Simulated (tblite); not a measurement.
Run report: C$_{6}$H$_{11}$AlO$_{2}$, geometry relaxation

System: C$_{6}$H$_{11}$AlO$_{2}$.
Method: GFN2-xTB geometry optimisation, gas phase (tblite 0.8.0).

It belongs to a series of runs on one base structure; here: H on C replaced by OCH3.

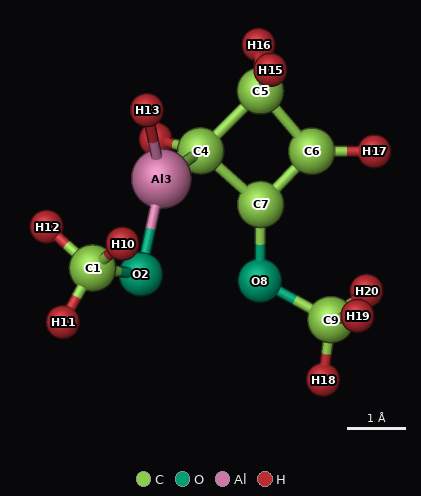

**Figure 1.** The structure as given in the input (ball-and-stick view, seen at a tilt; atoms are numbered from 1 in the order of the input). Sticks mark near contacts. Bond lengths as drawn: Al–C 1.99 Å, Al–H 1.61 Å, Al–O 1.81 Å, C–C 1.30 to 1.49 Å, C–H 1.11 to 1.12 Å and C–O 1.39 to 1.42 Å.

## Summary

- outcome: converged
- total energy: −752.8239 eV
- hardware: 1 CPU thread, shared host
- wall time: 2.3 s
- peak memory: 0.18 GiB

## Input file
```
{"job": {"kind": "relax", "xc": "GFN2-xTB", "basis": "xTB"}, "charge": 0, "multiplicity": 1}
C     -3.213100    -1.698000     0.892000
O     -1.831000    -1.542700     0.738500
Al    -1.559400    -0.106200    -0.321300
C      0.115100     0.304900    -1.319100
C      0.393100     1.766400    -1.194000
C      1.532600     1.314000    -0.399800
C      1.304600     0.037100    -0.489900
O      1.896200    -1.127800    -0.018400
C      2.826000    -0.997400     1.045900
H     -3.664400    -0.882800     1.516100
H     -3.502700    -2.701400     1.266200
H     -3.648800    -1.615400    -0.136900
H     -2.775500     0.936100    -0.465700
H      0.154000    -0.115300    -2.345100
H     -0.367700     2.368300    -0.647800
H      0.760700     2.248400    -2.120300
H      2.333600     1.881400     0.117100
H      3.226900    -1.990800     1.336800
H      2.331300    -0.484400     1.904200
H      3.683400    -0.403200     0.638300
```

The first line tells a small driver script what to run in tblite; the rest is the geometry in Å.

Launch command:
```bash
OMP_NUM_THREADS=1 python <driver script> task.json out
```

## Output
```
step      E/eV     max force
  0    -751.08232    4.840
  1    -751.41778    3.190
  2    -751.60402    0.991
  3    -751.68670    0.642
  4    -751.73776    0.676
  5    -751.77668    0.535
  6    -751.80104    0.331
  7    -751.82234    0.320
  8    -751.84150    0.392
  9    -751.85884    0.367
 10    -751.87386    0.290
 11    -751.88804    0.337
 12    -751.90476    0.355
 13    -751.92875    0.371
 14    -751.96501    0.517
 15    -752.00734    0.658
 16    -752.05170    0.550
 17    -752.11673    0.533
 18    -752.15621    0.407
 19    -752.19440    0.444
 20    -752.22017    0.579
 21    -752.25344    0.429
 22    -752.29250    0.508
 23    -752.31905    0.424
 24    -752.34363    0.279
 25    -752.35981    0.263
 26    -752.37031    0.212
 27    -752.37701    0.177
 28    -752.38194    0.258
 29    -752.38661    0.282
 30    -752.39237    0.274
 31    -752.40039    0.233
 32    -752.41083    0.254
 33    -752.41961    0.209
 34    -752.42874    0.183
 35    -752.43552    0.146
 36    -752.44080    0.165
 37    -752.44487    0.150
 38    -752.44801    0.123
 39    -752.45062    0.102
 40    -752.45322    0.147
 41    -752.45594    0.170
 42    -752.45870    0.156
 43    -752.46163    0.160
 44    -752.46495    0.150
 45    -752.46892    0.198
 46    -752.47330    0.200
 47    -752.47788    0.182
 48    -752.48224    0.178
 49    -752.48619    0.147
 50    -752.48865    0.122
 51    -752.49008    0.085
 52    -752.49125    0.088
 53    -752.49236    0.096
 54    -752.49341    0.068
 55    -752.49438    0.070
 56    -752.49531    0.068
 57    -752.49634    0.098
 58    -752.49748    0.080
 59    -752.49886    0.096
 60    -752.50054    0.106
 61    -752.50263    0.102
 62    -752.50475    0.107
 63    -752.50688    0.106
 64    -752.50912    0.119
 65    -752.51131    0.109
 66    -752.51307    0.093
 67    -752.51427    0.089
 68    -752.51513    0.069
 69    -752.51596    0.081
 70    -752.51692    0.073
 71    -752.51816    0.056
 72    -752.51878    0.052
 73    -752.51957    0.072
 74    -752.52038    0.077
 75    -752.52132    0.063
 76    -752.52228    0.080
 77    -752.52351    0.073
 78    -752.52531    0.077
 79    -752.52775    0.111
 80    -752.53028    0.134
 81    -752.53168    0.178
 82    -752.53467    0.133
 83    -752.53692    0.102
 84    -752.53976    0.113
 85    -752.54165    0.116
 86    -752.54391    0.133
 87    -752.54616    0.152
 88    -752.54950    0.154
 89    -752.55107    0.176
 90    -752.55426    0.106
 91    -752.55647    0.093
 92    -752.56040    0.146
 93    -752.56412    0.180
 94    -752.57123    0.222
 95    -752.58275    0.263
 96    -752.58946    0.304
 97    -752.59821    0.330
 98    -752.61157    0.465
 99    -752.62417    0.444
100    -752.64835    0.352
101    -752.66613    0.435
102    -752.68814    0.803
103    -752.71745    0.385
104    -752.73879    0.345
105    -752.74475    0.372
106    -752.76256    0.223
107    -752.76780    0.354
108    -752.77592    0.176
109    -752.78100    0.151
110    -752.78655    0.224
111    -752.79028    0.213
112    -752.79443    0.170
113    -752.79864    0.122
114    -752.80125    0.100
115    -752.80297    0.114
116    -752.80447    0.102
117    -752.80616    0.095
118    -752.80839    0.091
119    -752.80993    0.085
120    -752.81084    0.080
121    -752.81135    0.048
122    -752.81172    0.056
123    -752.81218    0.057
124    -752.81269    0.067
125    -752.81311    0.036
126    -752.81338    0.037
127    -752.81358    0.031
128    -752.81379    0.034
129    -752.81401    0.042
130    -752.81423    0.047
131    -752.81448    0.044
132    -752.81482    0.045
133    -752.81528    0.052
134    -752.81588    0.057
135    -752.81653    0.062
136    -752.81717    0.055
137    -752.81775    0.053
138    -752.81825    0.044
139    -752.81868    0.043
140    -752.81910    0.043
141    -752.81959    0.049
142    -752.82018    0.062
143    -752.82080    0.062
144    -752.82140    0.062
145    -752.82198    0.061
146    -752.82247    0.041
147    -752.82281    0.034
148    -752.82305    0.030
149    -752.82327    0.030
150    -752.82349    0.036
151    -752.82368    0.028
152    -752.82381    0.020
153    -752.82387    0.011
154    -752.82391    0.010
```

## Trajectory as extended XYZ (Å, eV, eV/Å), 5 of the 155 frames kept, from step=0 to step=154
```
20
Properties=species:S:1:pos:R:3:forces:R:3 step=0 energy=-751.08232
C    -3.2131   -1.6980    0.8920   -1.1040   0.0590  -0.6540
O    -1.8310   -1.5427    0.7385    0.5840   1.6380  -0.8010
Al   -1.5594   -0.1062   -0.3213   -0.5780  -1.1180   0.9400
C     0.1151    0.3049   -1.3191   -2.3140  -2.7400  -1.2760
C     0.3931    1.7664   -1.1940    0.2710   1.6360  -0.6940
C     1.5326    1.3140   -0.3998    3.1620   2.7950   2.3700
C     1.3046    0.0371   -0.4899    0.9720  -2.5090   0.6480
O     1.8962   -1.1278   -0.0184   -0.8130   0.2990  -0.4060
C     2.8260   -0.9974    1.0459    0.3280   0.6930  -0.4560
H    -3.6644   -0.8828    1.5161    0.2540  -0.7380  -0.3190
H    -3.5027   -2.7014    1.2662    0.4560   0.5060   0.1230
H    -3.6488   -1.6154   -0.1369   -0.3520   0.0110   0.6240
H    -2.7755    0.9361   -0.4657    0.4670  -0.4170   0.1530
H     0.1540   -0.1153   -2.3451    0.1240   0.1720   0.2260
H    -0.3677    2.3683   -0.6478    0.3800  -0.1730  -0.4960
H     0.7607    2.2484   -2.1203   -0.6820   0.0810   0.3330
H     2.3336    1.8814    0.1171   -0.6630  -0.2380  -0.2680
H     3.2269   -1.9908    1.3368   -0.6340   0.5230  -0.2880
H     2.3313   -0.4844    1.9042    0.5440  -0.3190  -0.4360
H     3.6834   -0.4032    0.6383   -0.4030  -0.1630   0.6770
20
Properties=species:S:1:pos:R:3:forces:R:3 step=38 energy=-752.44801
C    -3.4342   -1.8797    0.8917   -0.0020   0.0150  -0.0410
O    -2.6172   -1.0043    0.1638    0.0000   0.0030   0.1050
Al   -1.7118    0.1915   -0.5061   -0.0850   0.0790   0.0410
C     0.1454    0.2268   -1.2878    0.0120   0.0590  -0.0680
C     0.5401    1.7403   -1.2529    0.0080   0.0350  -0.0150
C     1.6448    1.3362   -0.3111   -0.0160   0.0090  -0.0140
C     1.3412    0.0378   -0.3895   -0.0310   0.0110   0.0390
O     1.8481   -1.1213    0.0840   -0.0760  -0.0310   0.0510
C     2.8853   -0.9756    1.0265    0.0000   0.0430   0.0000
H    -3.8320   -1.3554    1.7644    0.0060  -0.0890  -0.0100
H    -2.8564   -2.7462    1.2206   -0.0220   0.0050  -0.0070
H    -4.2692   -2.2131    0.2699    0.0370  -0.0200  -0.0030
H    -2.4330    1.5519   -0.4197    0.0900  -0.0540  -0.0280
H     0.2835   -0.2291   -2.2750    0.0120  -0.0660  -0.0240
H    -0.2247    2.4060   -0.8376    0.0320   0.0100   0.0430
H     0.8628    2.1425   -2.2127    0.0590  -0.0170   0.0220
H     2.3532    1.9214    0.2469    0.0040  -0.0040  -0.0630
H     3.2165   -1.9772    1.2956   -0.0490   0.0050  -0.0150
H     2.5276   -0.4483    1.9153   -0.0190  -0.0100   0.0680
H     3.7249   -0.4129    0.6107    0.0420   0.0160  -0.0810
20
Properties=species:S:1:pos:R:3:forces:R:3 step=77 energy=-752.52351
C    -3.2971   -2.0049    0.7825   -0.0100  -0.0030  -0.0010
O    -2.6151   -0.8905    0.2776    0.0260  -0.0340  -0.0140
Al   -1.7747    0.4126   -0.2693   -0.0260  -0.0260  -0.0420
C     0.0213    0.3492   -1.1755   -0.0660   0.0080  -0.0120
C     0.6460    1.7618   -1.4137   -0.0140  -0.0330  -0.0120
C     1.7048    1.3653   -0.4191    0.0070  -0.0100  -0.0090
C     1.1888    0.1467   -0.2459   -0.0250  -0.0470  -0.0500
O     1.4897   -0.9855    0.4269   -0.0190  -0.0180  -0.0100
C     2.7274   -0.9775    1.0977    0.0200   0.0150   0.0130
H    -3.7992   -1.7337    1.7132   -0.0290  -0.0290  -0.0050
H    -2.5965   -2.8179    0.9784    0.0460   0.0020   0.0230
H    -4.0391   -2.3540    0.0601   -0.0140   0.0600  -0.0050
H    -2.4351    1.7660   -0.0089    0.0350   0.0300   0.0480
H     0.0731   -0.3128   -2.0522    0.0420   0.0270   0.0150
H     0.0056    2.6014   -1.1268    0.0260  -0.0040   0.0200
H     1.0133    1.9164   -2.4269   -0.0320   0.0330  -0.0350
H     2.5349    1.9136   -0.0152    0.0150  -0.0090   0.0230
H     2.9267   -2.0046    1.3976   -0.0090  -0.0060   0.0330
H     2.6961   -0.3335    1.9805   -0.0130   0.0350   0.0460
H     3.5240   -0.6270    0.4361    0.0410   0.0090  -0.0270
20
Properties=species:S:1:pos:R:3:forces:R:3 step=116 energy=-752.80447
C    -3.1010   -2.1160    0.4943    0.0440   0.0000   0.0640
O    -2.1396   -1.1073    0.5561    0.0050  -0.0120  -0.0420
Al   -1.0566    0.1320    0.5603    0.0640   0.0650  -0.0460
C    -0.1998    0.6467   -1.2094   -0.0580   0.0070   0.0660
C     0.6510    1.8481   -1.7312   -0.0300  -0.0220   0.0370
C     1.7742    1.3355   -0.8586   -0.0470  -0.0370  -0.0570
C     1.0412    0.2963   -0.4630    0.0340  -0.0170  -0.0530
O     0.9968   -0.6713    0.5040   -0.0170   0.0170   0.0740
C     2.1600   -0.7896    1.2968    0.0160  -0.0070   0.0010
H    -3.8634   -1.9566    1.2617    0.0050   0.0270  -0.0070
H    -2.6340   -3.0894    0.6626   -0.0060  -0.0290  -0.0130
H    -3.5816   -2.1152   -0.4868   -0.0010  -0.0070   0.0200
H    -0.8616    0.9767    1.8233   -0.0130  -0.0520  -0.0510
H    -0.4309   -0.0758   -2.0047   -0.0310   0.0290  -0.0370
H     0.2767    2.8285   -1.4463   -0.0110   0.0110   0.0310
H     0.8251    1.8236   -2.8048    0.0740   0.0260  -0.0550
H     2.7661    1.6993   -0.6622   -0.0080   0.0170   0.0130
H     1.9470   -1.4866    2.1030   -0.0500  -0.0180   0.0390
H     2.4366    0.1833    1.7083    0.0240   0.0130   0.0540
H     2.9887   -1.1709    0.6935    0.0050  -0.0100  -0.0380
20
Properties=species:S:1:pos:R:3:forces:R:3 step=154 energy=-752.82391
C    -3.0265   -2.1593    0.5963   -0.0020   0.0030  -0.0050
O    -2.0976   -1.1251    0.5008    0.0010   0.0040   0.0060
Al   -1.0680    0.1582    0.4428    0.0030  -0.0060  -0.0020
C    -0.1737    0.6914   -1.3003   -0.0090   0.0050   0.0020
C     0.7012    1.9077   -1.7453    0.0040  -0.0050   0.0000
C     1.7845    1.3649   -0.8433    0.0020   0.0040   0.0010
C     1.0352    0.3169   -0.5082    0.0040   0.0070  -0.0040
O     0.9214   -0.6455    0.4625   -0.0010   0.0010  -0.0060
C     2.0485   -0.8509    1.2875   -0.0040  -0.0040   0.0060
H    -3.7293   -1.9552    1.4082    0.0000  -0.0020   0.0010
H    -2.5205   -3.1073    0.7976    0.0010  -0.0010  -0.0020
H    -3.5871   -2.2485   -0.3376    0.0030  -0.0020  -0.0010
H    -0.9292    1.0350    1.6862   -0.0010   0.0070  -0.0010
H    -0.3756    0.0034   -2.1331   -0.0020   0.0020  -0.0010
H     0.3160    2.8759   -1.4315   -0.0020  -0.0070   0.0030
H     0.9343    1.9339   -2.8096   -0.0050   0.0020  -0.0040
H     2.7621    1.7285   -0.5835   -0.0010  -0.0020  -0.0030
H     1.7546   -1.5460    2.0717    0.0000   0.0000   0.0060
H     2.3767    0.0910    1.7346    0.0030  -0.0040   0.0030
H     2.8677   -1.2777    0.7011    0.0060  -0.0020   0.0010
```

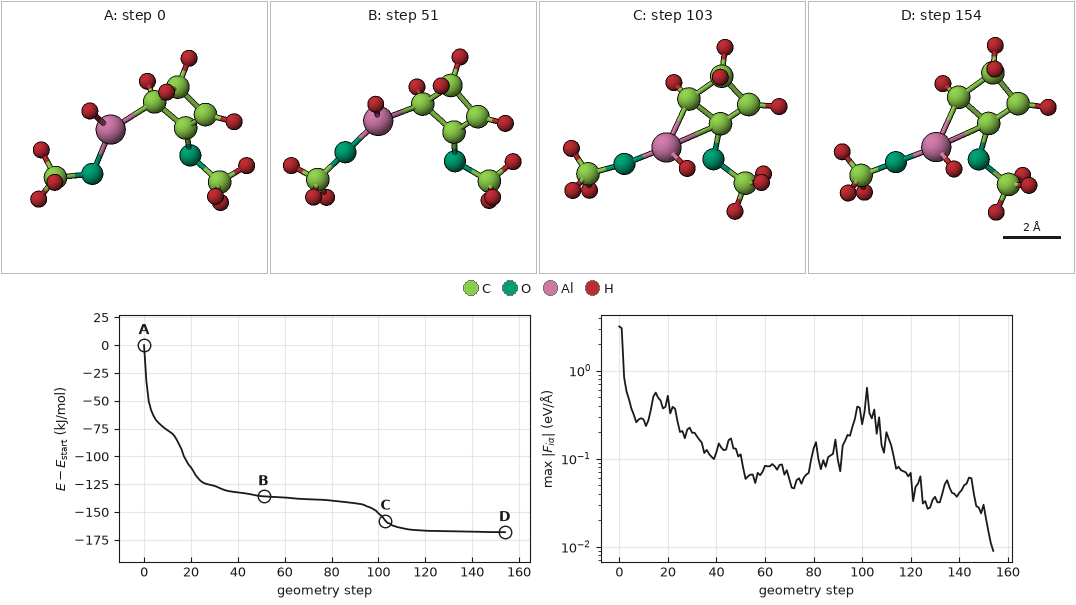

**Figure 2.** Frames of the relaxation (ball-and-stick view, seen at a tilt) above the curves, on which the letters mark them (steps are counted from 0).

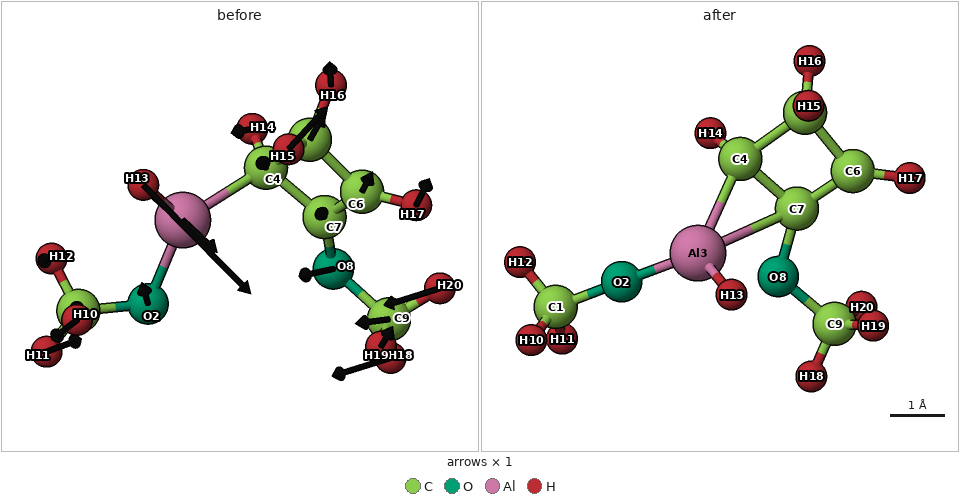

**Figure 3.** Before (left) and after (right) the relaxation, at one scale (ball-and-stick view, seen at a tilt). The black arrows give the displacements, at true length. Over 154 geometry steps the energy falls by 168.0 kJ/mol. The largest force component goes from 3.2 to 0.009 eV/Å. The largest move after the best rigid fit is that of H13, 2.90 Å. Largest moves by element: H 2.90 Å, O 1.17 Å, Al 0.97 Å, C 0.79 Å. Among the contacts that change: Al3–C7 2.873 → 2.314 Å, O2–Al3 1.806 → 1.646 Å, Al3–H13 1.608 → 1.528 Å, C4–C5 1.493 → 1.563 Å. Among the angles that change: C1–O2–Al3 107.5° → 176.3°, Al3–C4–C7 111.0° → 80.5°, Al3–C4–C5 108.5° → 134.1°. (Atoms are counted from 1 in the order of the input.)

Hardware: one thread of Arm Neoverse N1. The machine was shared with other jobs.
